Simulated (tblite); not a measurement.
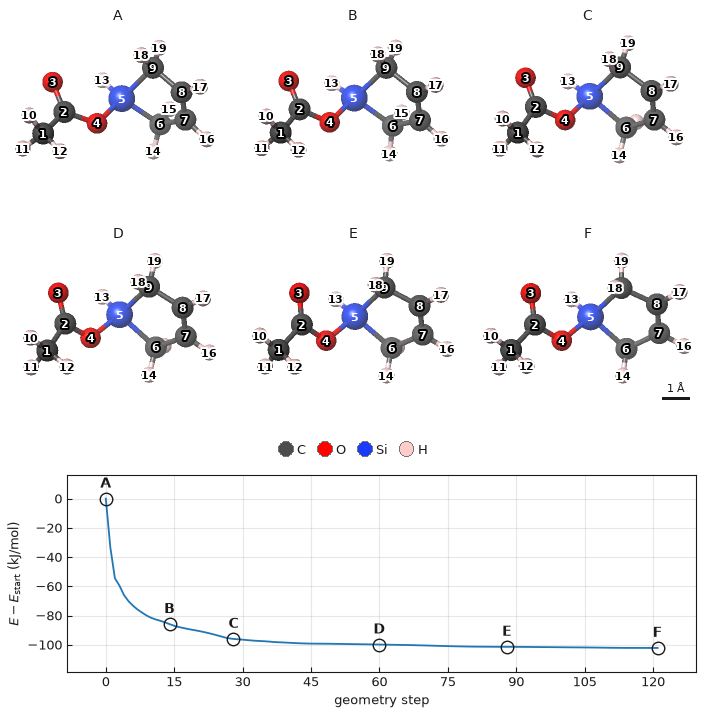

Frames of a relaxation of C6H10O2Si, marked on the history of the run. The picture is a ball-and-stick view, seen at a tilt.

Theory: tblite 0.8.0, GFN2-xTB geometry optimisation, gas phase. 

Question: What happens along the run?

Answer: Over 121 geometry steps the energy falls by 102.2 kJ/mol. The atom that moves furthest after the best rigid fit is H15 (0.98 Å). By element the largest moves are H 0.98 Å, O 0.54 Å, C 0.40 Å, Si 0.10 Å. Among the contacts that change: C2–O3 1.283 → 1.201 Å, C2–O4 1.397 → 1.328 Å, O4–Si5 1.722 → 1.671 Å, C8–H17 1.130 → 1.081 Å. Among the angles between lasting bonds that change: C1–C2–O4 121.7° → 112.7°, Si5–C9–H19 104.4° → 113.4°, O4–Si5–H13 115.8° → 108.5°. Among other motions, torsion angles change about Si5–C6 by about 35°, Si5–C9 by about 35°, C8–C9 by about 30°. The run took 1.7 s on 1 thread of Arm Neoverse N1 (shared host). From step 0 to 14: H13 moves most (0.24 Å), energy −85.9 kJ/mol. From step 14 to 28: H15 moves most (0.37 Å), energy −10.1 kJ/mol. From step 28 to 60: O3 moves most (0.29 Å), energy −3.85 kJ/mol. From step 60 to 88: H10 moves most (0.31 Å), energy −1.56 kJ/mol. From step 88 to 121: H17 moves most (0.28 Å), energy −0.77 kJ/mol.

```
step  E − E(0), kJ/mol
   0              0.00
   1            -33.47
   2            -54.55
   3            -59.57
   4            -66.06
   5            -70.23
   6            -73.35
   7            -75.99
   8            -78.10
   9            -80.08
  10            -81.61
  16            -87.83
  22            -91.63
  28            -96.00
  33            -97.28
  39            -98.43
  45            -99.20
  51            -99.40
  57            -99.68
  63           -100.01
  68           -100.32
  74           -100.85
  80           -101.25
  86           -101.39
  92           -101.47
  98           -101.64
 103           -101.79
 109           -101.99
 115           -102.15
 121           -102.17
```
